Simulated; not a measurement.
# The alpha-Ga2S3 ferroelectric layer monolayer between two gates

How does the alpha-Ga2S3 ferroelectric layer monolayer take up charge from its gate?

Program: an electronic-structure code. Level of theory: plane-wave DFT, PBE-D3(BJ), built-in PAW. Results are calculated unless marked as measured.

**1. The starting structure**

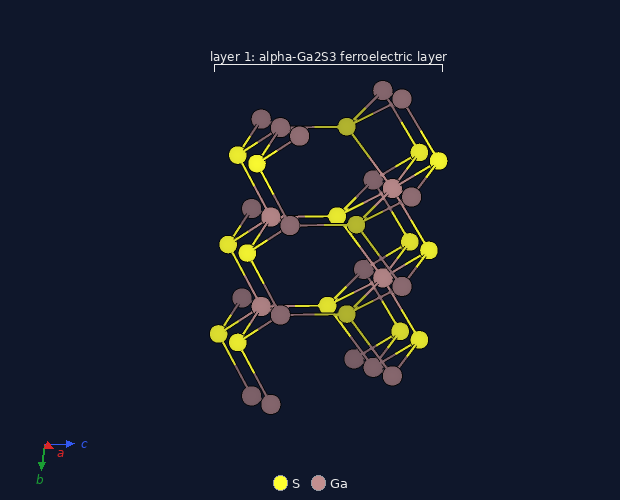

Start, viewed from the side, with the c axis across the page; sulfur yellow, gallium pink. 1×2×1 cells are drawn. Some periodic images of atoms are drawn too.

The cell holds 5 atoms: 3 S and 2 Ga. Cell: a = 3.650 Å, b = 3.650 Å, c = 43.404 Å, α = 90.0°, β = 90.0°, γ = 120.0°. Vacuum lies along c.

**2. Relaxing the slab**

The starting cell is a guess, so the in-plane lattice and the atoms are relaxed first, with the slab cut off from its images along the normal.

input.yaml reads:

```yaml
crystal:
  lattice:
    - [3.65, 0.0, 0.0]
    - [-1.825, 3.1609927238, 0.0]
    - [0.0, 0.0, 43.4042854862]
  atoms:
    - { symbol: S, position: [0.0, 0.0, 0.4285291139] }
    - { symbol: Ga, position: [0.3333333333, 0.6666666667, 0.454505918] }
    - { symbol: S, position: [0.3333333333, 0.6666666667, 0.5068049013] }
    - { symbol: Ga, position: [0.6666666667, 0.3333333333, 0.5426718865] }
    - { symbol: S, position: [0.0, 0.0, 0.5714708861] }
  periodic: [true, true, false]
kpoints:
  mp_grid: { grid: [12, 12, 1] }
hamiltonian:
  xc: pbe
  dispersion: d3bj
scf:
  occupations: { method: fermi_dirac, width: 0.05 }
  convergence: { dr2_threshold: 1.0e-09 }
relax:
  f_tol: 0.004
  max_steps: 90
  cell: {}
output:
  write_potential: true
  write_density: true
  volumetric_format: npy
```

The run is started by

```
$ dft run input.yaml --threads 4 --pin off --max-ram 16384MiB --backend cpu --events-out ev --progress --plain --runs-dir out
```

Numbers of over 12 decimals in the logs are rounded to 6 here.

The program printed:

```text
Warning: relax.cell: scf.convergence.dr2_threshold = 1e-9 eV is looser than the 1.90418979045e-10 eV advised for a relaxation that steers and ends on the stress (1e-10 eV for each atom of the cell: 5, times the square of relax.cell.stress_2d_tol = 0.05 N/m over 16.2 Å (the atoms' height at the walk's start and 5 Å past either face), 3.086e-2 GPa, over a crystal's default 0.05). What an SCF threshold leaves in a stress goes as its square root, and in the free energy as the threshold itself, and one threshold admits the most on a small cell: [figures from the program's tests cut] Set scf.convergence.dr2_threshold to 1.90418979045e-10 eV or tighter. [rest of the remark cut]
Engine: dft, x86_64-unknown-linux-gnu
Pseudopotentials: kind: paw
Pseudopotential: S, paw, valence charge 6, recommended cutoff 420 eV (normal), S.paw
Pseudopotential: Ga, paw, valence charge 13, recommended cutoff 420 eV (normal), Ga.paw
Functional definition: PBE
  parameter kappa = 0.804
  parameter beta = 0.066725
  exchange = pbe_x(kappa = kappa, mu = beta*pi^2/3)
  correlation = pbe_c(beta = beta)
Crystal: 5 atoms, lattice volume = 500.782 Å³
Basis set: ecut = 420 eV, 9649 PW (Γ), exchange–correlation on 50×50×600 points (8 copies of the dense FFT grid, shifted against one another)
Bands: 27, of which v1, the nominal top of the filled ones, is band 22 counted from 1 (21 counted from 0)
Symmetry: 6 space group operations
Space group: P3m1 (ITA 156), of the structure as read, at distance tolerance 7.9e-5 Å
k-points: 19 of 144 (time reversal used)
Non-local potential: S, projectors of the file, l = 0: 2, l = 1: 2, l = 2: 2
Non-local potential: Ga, projectors of the file, l = 0: 2, l = 1: 2, l = 2: 3, l = 3: 1
PAW form: soft (Blöchl's): semilocal exchange-correlation on the pseudo side does not see the compensation charge
PAW one-centre angular grid: S, 110 points (default); XC on 64 Gauss nodes
PAW one-centre angular grid: Ga, 590 points (default); XC on 64 Gauss nodes
Initial density: superposition of atomic densities (neutral atoms: chi_scale 0, normalization atom), corrected by the library's trained network
Initial wavefunctions: pseudopotential atomic-orbital guess
Functional: x = pbe(κ = 0.804, μ = 0.219515), c = pbe(β = 0.066725)
SCF iter   1: F=—  HF=-10276.291381 eV  |F-HF|=—  |Δ(HF+E_count)|=         —  Δρ=9.28e-4  dr2=5.02e-2  ethr=1.77e-3  ⟨swp⟩=12.2  Hψ=3593  notcnv=0
preconditioner: auto → Resta (q_TF=auto, 1.819 Å⁻¹)  ε∞=1.7  [insulator: Δε(μ)=1.601 eV  Ē_g=13.443 eV  σ=0.050 eV  W_gap=1.00  n_scr=24 (ndim 8)  ℏωp=11.0 eV  f_vac=0.771  D(μ)=0.00/eV (n_scr^D=0)  ε∞_Penn≈1.7  vacuum switching on, ρ_ref=1.3e-2 e/Å³]
SCF iter   2: F=—  HF=-10276.308721 eV  |F-HF|=—  |Δ(HF+E_count)|=   1.73e-2  Δρ=1.80e-3  dr2=2.57e-1  ethr=1.14e-4  ⟨swp⟩=4.8  Hψ=1361  notcnv=0  defer=11
SCF iter   3: F=—  HF=-10276.285986 eV  |F-HF|=—  |Δ(HF+E_count)|=   2.27e-2  Δρ=3.08e-4  dr2=1.40e-3  ethr=1.14e-4  ⟨swp⟩=3.7  Hψ=873  notcnv=0  defer=9
SCF iter   4: F=—  HF=-10276.286182 eV  |F-HF|=—  |Δ(HF+E_count)|=   1.96e-4  Δρ=1.64e-4  dr2=3.36e-4  ethr=3.18e-6  ⟨swp⟩=3.3  Hψ=1424  notcnv=0  defer=8
SCF iter   5: F=—  HF=-10276.286329 eV  |F-HF|=—  |Δ(HF+E_count)|=   1.47e-4  Δρ=6.06e-5  dr2=1.21e-5  ethr=7.64e-7  ⟨swp⟩=2.3  Hψ=719  notcnv=0  defer=8
SCF iter   6: F=—  HF=-10276.286297 eV  |F-HF|=—  |Δ(HF+E_count)|=   3.22e-5  Δρ=3.28e-5  dr2=3.62e-6  ethr=2.75e-8  ⟨swp⟩=2.8  Hψ=1075  notcnv=0  defer=8
SCF iter   7: F=—  HF=-10276.286293 eV  |F-HF|=—  |Δ(HF+E_count)|=   3.74e-6  Δρ=8.00e-6  dr2=3.44e-7  ethr=8.24e-9  ⟨swp⟩=3.3  Hψ=1225  notcnv=0  defer=8
SCF iter   8: F=—  HF=-10276.286294 eV  |F-HF|=—  |Δ(HF+E_count)|=   3.99e-7  Δρ=2.24e-6  dr2=2.77e-8  ethr=7.83e-10  ⟨swp⟩=2.9  Hψ=1086  notcnv=0  defer=8
SCF iter   9: F=—  HF=-10276.286294 eV  |F-HF|=—  |Δ(HF+E_count)|=   6.91e-8  Δρ=9.53e-7  dr2=8.95e-9  ethr=6.30e-11  ⟨swp⟩=2.8  Hψ=1100  notcnv=0  defer=8
SCF iter  10: F=-10276.286294 eV  HF=-10276.286294 eV  |F-HF|=5.02e-9  |Δ(HF+E_count)|=   1.76e-8  Δρ=2.92e-7  dr2=6.06e-10  ethr=2.27e-12  ⟨swp⟩=8.7  Hψ=4548  notcnv=0
SCF 1 converged in 10 iterations: F = -10276.286294 eV  dr2 = 6.06e-10
  greatest PAW one-centre occupation: 0.996 electrons in one spin orbital (limit 2), on the Ga atom at site 3 (counted from 0), in its partial waves of l = 2
relax step   1: F+E_penalty+E_count = -10276.28629396 eV  Δ(F+E_penalty+E_count) = +0.000e0 eV  max|allowed force component| = 1.054e0 eV/Å  Δτ_max = 0.0000 Å  P = -3.413 N/m  Ω = 500.782 Å³  fix = [c, alpha, beta]  reactions: c +0.000 N/m  (10 SCF iters, accepted)
Crystal: 5 atoms, lattice volume = 501.247 Å³
Basis set: ecut = 420 eV, 9673 PW (Γ), exchange–correlation on 50×50×600 points (8 copies of the dense FFT grid, shifted against one another)
Initial density: handed on by an earlier stage of this run
Initial wavefunctions: those handed on with the density
iter 1 solved again at ethr=1.50e-4 eV; its pass at ethr=3.10e-3 eV (dr2=6.59e-2 eV) is discarded
SCF iter   1: F=—  HF=-10276.412241 eV  |F-HF|=—  |Δ(HF+E_count)|=         —  Δρ=4.78e-3  dr2=7.33e-2  ethr=1.50e-4  ⟨swp⟩=2.3  Hψ=3870  notcnv=0
preconditioner: auto → Resta (q_TF=auto, 1.819 Å⁻¹)  ε∞=1.6  [insulator: Δε(μ)=1.637 eV  Ē_g=13.675 eV  σ=0.050 eV  W_gap=1.00  n_scr=24 (ndim 8)  ℏωp=11.0 eV  f_vac=0.779  D(μ)=0.00/eV (n_scr^D=0)  ε∞_Penn≈1.6  vacuum switching on, ρ_ref=1.4e-2 e/Å³]
SCF iter   2: F=—  HF=-10276.401790 eV  |F-HF|=—  |Δ(HF+E_count)|=   1.05e-2  Δρ=2.17e-3  dr2=2.02e-2  ethr=1.50e-4  ⟨swp⟩=3.7  Hψ=1030  notcnv=0  defer=2
SCF iter   3: F=—  HF=-10276.401277 eV  |F-HF|=—  |Δ(HF+E_count)|=   5.14e-4  Δρ=1.24e-3  dr2=1.76e-2  ethr=4.58e-5  ⟨swp⟩=3.8  Hψ=1019  notcnv=0  defer=3
SCF iter   4: F=—  HF=-10276.400171 eV  |F-HF|=—  |Δ(HF+E_count)|=   1.11e-3  Δρ=4.31e-4  dr2=9.98e-3  ethr=4.01e-5  ⟨swp⟩=2.7  Hψ=831  notcnv=0  defer=11
SCF iter   5: F=—  HF=-10276.399227 eV  |F-HF|=—  |Δ(HF+E_count)|=   9.45e-4  Δρ=1.71e-4  dr2=1.16e-4  ethr=2.27e-5  ⟨swp⟩=2.1  Hψ=630  notcnv=0  defer=11
SCF iter   6: F=—  HF=-10276.399278 eV  |F-HF|=—  |Δ(HF+E_count)|=   5.14e-5  Δρ=8.47e-5  dr2=3.02e-5  ethr=2.63e-7  ⟨swp⟩=3.1  Hψ=1049  notcnv=0  defer=11
SCF iter   7: F=—  HF=-10276.399254 eV  |F-HF|=—  |Δ(HF+E_count)|=   2.35e-5  Δρ=1.96e-5  dr2=1.37e-6  ethr=6.85e-8  ⟨swp⟩=2.8  Hψ=974  notcnv=0  defer=11
SCF iter   8: F=—  HF=-10276.399234 eV  |F-HF|=—  |Δ(HF+E_count)|=   2.07e-5  Δρ=4.90e-6  dr2=2.41e-7  ethr=3.11e-9  ⟨swp⟩=3.1  Hψ=1122  notcnv=0  defer=13
[...]
SCF iter   7: F=—  HF=-10276.428639 eV  |F-HF|=—  |Δ(HF+E_count)|=   1.19e-6  Δρ=1.08e-5  dr2=9.90e-7  ethr=1.47e-8  ⟨swp⟩=3.1  Hψ=975  notcnv=0  defer=1
SCF iter   8: F=—  HF=-10276.428617 eV  |F-HF|=—  |Δ(HF+E_count)|=   2.15e-5  Δρ=3.61e-6  dr2=4.46e-8  ethr=2.25e-9  ⟨swp⟩=2.6  Hψ=976  notcnv=0  defer=1
SCF iter   9: F=—  HF=-10276.428617 eV  |F-HF|=—  |Δ(HF+E_count)|=   2.60e-8  Δρ=1.35e-6  dr2=7.14e-9  ethr=1.01e-10  ⟨swp⟩=3.0  Hψ=1140  notcnv=0  defer=1
SCF iter  10: F=-10276.428617 eV  HF=-10276.428617 eV  |F-HF|=5.75e-10  |Δ(HF+E_count)|=   1.74e-9  Δρ=2.96e-7  dr2=3.13e-10  ethr=2.27e-12  ⟨swp⟩=9.5  Hψ=4737  notcnv=0
SCF 3 converged in 10 iterations: F = -10276.428617 eV  dr2 = 3.13e-10
relax step   3: F+E_penalty+E_count = -10276.42861709 eV  Δ(F+E_penalty+E_count) = -2.938e-2 eV  max|allowed force component| = 9.875e-2 eV/Å  Δτ_max = 0.0497 Å  P = -0.670 N/m  Ω = 493.268 Å³  energy of the carried Pulay correction = +2.995e-4 eV  fix = [c, alpha, beta]  reactions: c -0.000 N/m  (10 SCF iters, accepted)
[...]
relax step   4: F+E_penalty+E_count = -10276.43145577 eV  Δ(F+E_penalty+E_count) = -2.839e-3 eV  max|allowed force component| = 2.954e-2 eV/Å  Δτ_max = 0.0084 Å  P = -0.079 N/m  Ω = 489.041 Å³  energy of the carried Pulay correction = +4.699e-4 eV  fix = [c, alpha, beta]  reactions: c -0.000 N/m  (9 SCF iters, accepted)
[...]
relax step   5: F+E_penalty+E_count = -10276.43130169 eV  Δ(F+E_penalty+E_count) = +1.541e-4 eV  max|allowed force component| = 7.355e-2 eV/Å  Δτ_max = 0.0053 Å  P = -0.098 N/m  Ω = 488.550 Å³  energy of the carried Pulay correction = +4.898e-4 eV  fix = [c, alpha, beta]  (8 SCF iters, rejected (line search))
[...]
relax step   6: F+E_penalty+E_count = -10276.43161384 eV  Δ(F+E_penalty+E_count) = -1.581e-4 eV  max|allowed force component| = 7.022e-3 eV/Å  Δτ_max = 0.0027 Å  P = -0.017 N/m  Ω = 488.476 Å³  energy of the carried Pulay correction = +4.928e-4 eV  fix = [c, alpha, beta]  reactions: c -0.000 N/m  (8 SCF iters, accepted)
[...]
relax step   7: F+E_penalty+E_count = -10276.43161978 eV  Δ(F+E_penalty+E_count) = -5.937e-6 eV  max|allowed force component| = 1.280e-3 eV/Å  Δτ_max = 0.0003 Å  P = -0.002 N/m  Ω = 488.388 Å³  energy of the carried Pulay correction = +4.963e-4 eV  fix = [c, alpha, beta]  reactions: c -0.000 N/m  (6 SCF iters, accepted)
Initial wavefunctions: pseudopotential atomic-orbital guess (no wavefunctions were taken with the density)
iter 1 solved again at ethr=4.12e-7 eV; its pass at ethr=3.10e-3 eV (dr2=1.81e-4 eV) is discarded
SCF iter   1: F=—  HF=-10276.431200 eV  |F-HF|=—  |Δ(HF+E_count)|=         —  Δρ=1.23e-5  dr2=2.49e-7  ethr=4.12e-7  ⟨swp⟩=5.1  Hψ=5940  notcnv=0
eigensolver tolerance schedule: the retry pair's looser diagonalisation over-reported the residual by 728.40 of it (diagonalisation noise at 0.11 of the residual, at the tolerance the schedule requests for it); recorded, not acted on — ethr = c·dr2/N_el stays at c = 1.0e-1
SCF iter   2: F=—  HF=-10276.431101 eV  |F-HF|=—  |Δ(HF+E_count)|=   9.86e-5  Δρ=1.09e-5  dr2=2.51e-7  ethr=5.65e-10  ⟨swp⟩=3.9  Hψ=1501  notcnv=0
SCF iter   3: F=—  HF=-10276.431101 eV  |F-HF|=—  |Δ(HF+E_count)|=   9.01e-8  Δρ=1.91e-6  dr2=9.45e-8  ethr=5.65e-10  ⟨swp⟩=2.0  Hψ=861  notcnv=0
SCF iter   4: F=—  HF=-10276.431101 eV  |F-HF|=—  |Δ(HF+E_count)|=   6.45e-9  Δρ=1.70e-6  dr2=2.13e-7  ethr=2.15e-10  ⟨swp⟩=2.7  Hψ=1054  notcnv=0
SCF iter   5: F=—  HF=-10276.431101 eV  |F-HF|=—  |Δ(HF+E_count)|=   2.16e-8  Δρ=3.72e-7  dr2=2.05e-9  ethr=2.15e-10  ⟨swp⟩=2.4  Hψ=679  notcnv=0
SCF iter   6: F=-10276.431101 eV  HF=-10276.431101 eV  |F-HF|=1.53e-10  |Δ(HF+E_count)|=  2.98e-10  Δρ=2.00e-7  dr2=2.00e-10  ethr=2.27e-12  ⟨swp⟩=15.5  Hψ=4849  notcnv=0
SCF 8 converged in 6 iterations: F = -10276.431101 eV  dr2 = 2.00e-10
relax step   8: F+E_penalty+E_count = -10276.43110093 eV  Δ(F+E_penalty+E_count) = +5.189e-4 eV  max|allowed force component| = 1.304e-3 eV/Å  Δτ_max = 0.0000 Å  P = -0.000 N/m  Ω = 488.388 Å³  fix = [c, alpha, beta]  reactions: c -0.000 N/m  stress off target by 9.63e-5 N/m on what of the cell is left free  SCF on the basis re-selected at this cell (its energy is not comparable with the rows above)  (6 SCF iters)
basis re-selected at this cell: Δ(F+E_penalty+E_count) = +5.189e-4 eV, ΔP = +0.002 N/m vs the last step (what re-selecting the basis moved, of the pressure what is left beyond the Pulay correction that the steps carried, after the strain that the cell walked since its last selection, with what the two solves' SCF thresholds leave and, on support functions, any second-order correction that the steps lacked; it is no m [...]
WARN: The output density's exchange-correlation potential varies sharply where the density is thin. Do not read a vacuum level from v_tot or v_xc, or from such a field of the output density. On a cell that repeats whose density bears no net charge and no dipole along the vacuum's axis use v_es (v_loc + v_h of the components); under efield.dipole_correction with no amplitude use v_es + v_field, which holds any externa [...]
SCF converged after 6 iterations
Free energy (F): -10276.431101 eV
Harris-Foulkes:  -10276.431101 eV  (|F-HF|=1.53e-10)
Internal energy: -10276.431101 eV  (E = F + TS)
E sigma→0 (E₀):  -10276.431101 eV
Fermi energy:    -5.146152 eV
--- Per-component energies (eV) ---
  E_band       = -685.388809
  E_kinetic    = 551.146133
  E_local      = -134545.181108  (includes V_loc(G=0)·N_el)
  E_nonlocal   = 941.110761
  E_hartree    = 66796.523426
  E_xc         = -427.603265
  E_vxc        = -376.052481  (∫ρ·V_xc dr)
  E_paw        = -5785.725363  (= ΣΔE_a)
  E_vpaw       = -849.457163  (= ΣTr[D̂ρ^β])
  E_aug_tail   = -0.000211  (compensation charges beyond the density's cutoff)
  E_ewald      = 62194.506135
  E_disp       = -1.207611  (pairwise vdW)
  E_smearing   = -0.000000  (= −TS)
  E_closure    = 0.000000  (closes the sum)
  Σ components = -10276.431101   (vs F -10276.431101, Δ=0.00e0)
--- Forces (eV/Å), atoms counted from 1 ---
  atom   1  S      0.00000000    -0.00000000     0.00042006
  atom   2  Ga     0.00000000     0.00000000    -0.00130416
  atom   3  S      0.00000000    -0.00000000     0.00105308
  atom   4  Ga     0.00000000    -0.00000000    -0.00018654
  atom   5  S      0.00000000     0.00000000     0.00001634
  max |Σ_I F_I| component: 1.22e-6 eV/Å
--- 2D stress c σ (N/m, compression-positive) ---
       -0.000096      -0.000000       0.000000
       -0.000000      -0.000096      -0.000000
        0.000000      -0.000000      -0.000000
  P = ½ c Tr σ = -0.0001 N/m
--- Band table (eV; the first three rows and the last of 19) ---
  k-point 0: bands = [... 18 lower, -6.3804, -6.3804, -6.2699, -6.2699, -4.2987, -2.9637, -1.5581, -1.1508, ... 1 higher]
  k-point 1: bands = [... 18 lower, -6.9400, -6.6807, -6.4378, -6.1159, -3.9126, -2.6542, -1.4832, -1.1432, ... 1 higher]
  k-point 2: bands = [... 18 lower, -7.2689, -7.1044, -6.8528, -6.0724, -3.4136, -2.5565, -1.7556, -0.7714, ... 1 higher]
  k-point 18: bands = [... 18 lower, -8.8535, -8.5249, -7.9901, -6.4805, -3.5436, -2.7806, -1.3266, -0.3807, ... 1 higher]
  the weakly bound empty levels are not read free of the cell's end (no_gap_told)
--- Relaxed structure (7 steps of the walk, 6 accepted, 1 SCFs on fresh bases) ---
  F+E_penalty+E_count = -10276.43110093 eV   max|allowed force component| = 1.304e-3 eV/Å   (the final SCF, on the basis selected at the relaxed cell)
  cell:  # Å, volume = 488.3882 Å³
    - [3.604549, 0.0, 0]
    - [-1.802275, 3.121631, 0]
    - [0, 0, 43.4042854862]
  atoms:
    - { symbol: S, position: [-1.4802973661453342e-17, -3.3306690739077814e-17, 0.431367] }
    - { symbol: Ga, position: [0.333333, 0.666667, 0.455812] }
    - { symbol: S, position: [0.333333, 0.666667, 0.506554] }
    - { symbol: Ga, position: [0.666667, 0.333333, 0.541917] }
    - { symbol: S, position: [-1.4802973661453342e-17, -3.3306690739077814e-17, 0.568332] }
```

It took 83 s on 4 threads of Intel Xeon Platinum 8259CL at 2.50GHz (Skylake/Cascade Lake), shared host; peak memory 0.91 GiB; 5.3 min of CPU time.

Relaxation path:

```csv
step,energy less that of the first step (eV),largest force component (eV/Å),volume (Å³)
1,0.0000,1.0536,500.78
2,-0.1129,0.5835,501.25
3,-0.1423,0.0987,493.27
4,-0.1452,0.0295,489.04
5,-0.1450,0.0736,488.55
6,-0.1453,0.0070,488.48
7,-0.1453,0.0013,488.39
8*,-0.1448,0.0013,488.39
```

Relaxation steps marked * repeat the geometry before them on a plane-wave basis chosen anew for their cell, so energy and pressure can jump there. Relaxation step 5 was tried and not accepted.

The run keeps the 6 symmetry operations that it works with, so distortions that break them were not tested.

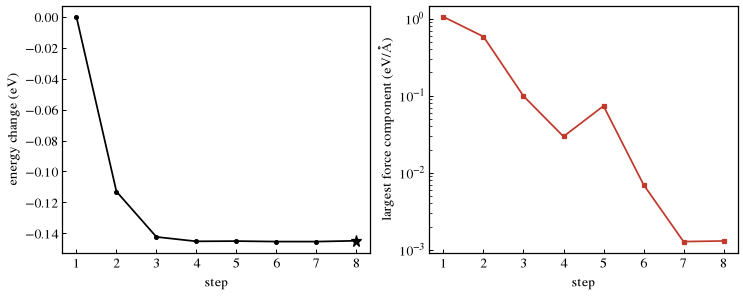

Energy and largest force along the relaxation. Stars mark steps on a basis chosen anew.

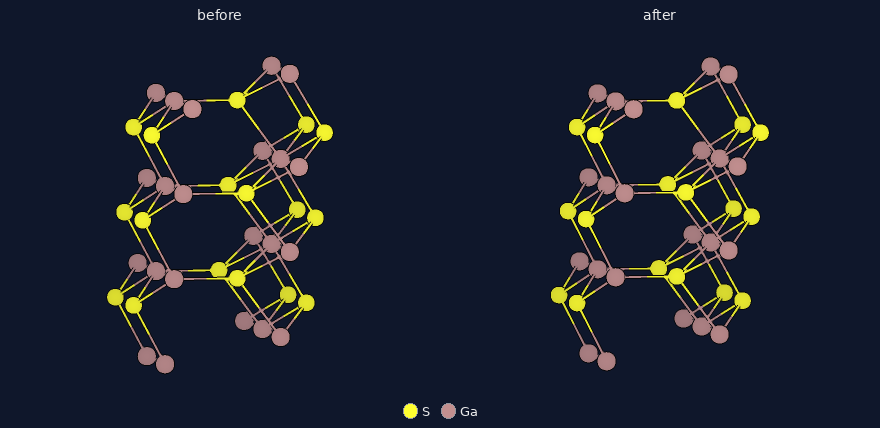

Before and after, at one scale.

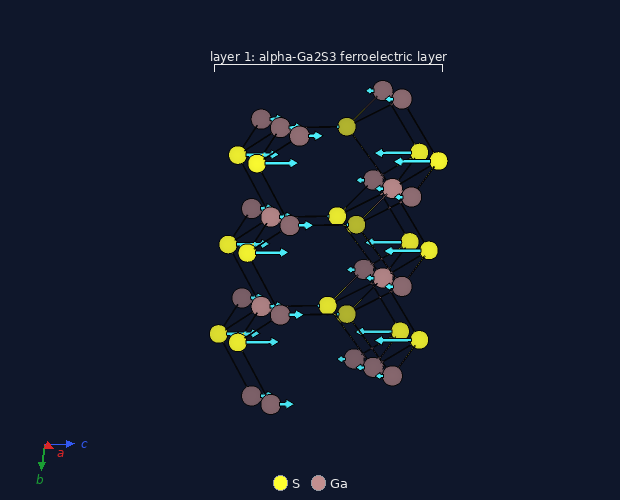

Displacements in the relaxation, exaggerated, measured against the changing cell; the longest in the cell stands for 0.14 Å. 1×2×1 cells are drawn. Some periodic images of atoms are drawn too.

```csv
cell as run,before,after,change
a (Å),3.650,3.605,-1.2 %
b (Å),3.650,3.605,-1.2 %
```

The atoms that moved most (Å, along periodic axes as changes of fractional coordinates times the final cell, across vacuum about the mean position):

```csv
atom,dx,dy,dz,length
S5,0.000,0.000,-0.136,0.136
S1,0.000,0.000,0.123,0.123
Ga2,0.000,0.000,0.057,0.057
Ga4,0.000,0.000,-0.033,0.033
S3,0.000,0.000,-0.011,0.011
```

The relaxed structure:

```xyz
5
Lattice="3.6045 0.0000 0.0000 -1.8023 3.1216 0.0000 0.0000 0.0000 43.4043" Properties=species:S:1:pos:R:3
S     0.0000    0.0000   18.7232
Ga    0.0000    2.0811   19.7842
S     0.0000    2.0811   21.9866
Ga    1.8023    1.0405   23.5215
S     0.0000    0.0000   24.6681
```

The lattice constant a goes from 3.650 to 3.605 Å.

[end of part 1 of 4]

[Logs are printed without paths, hosts, clocks, repeated set-up lines and the standing remarks that a program may print on its own settings, such as how far it seeks lower states.]

[Hosts, paths, dates, database ids (printed as entryN), source tags and the programs' standing remarks are cut or masked in the printed files.]

[Maps of the electrostatic potential energy from the program leave out the sawtooth potential of an applied field or a dipole correction, so their vacuum need not be flat; planar profiles and work functions include it.]
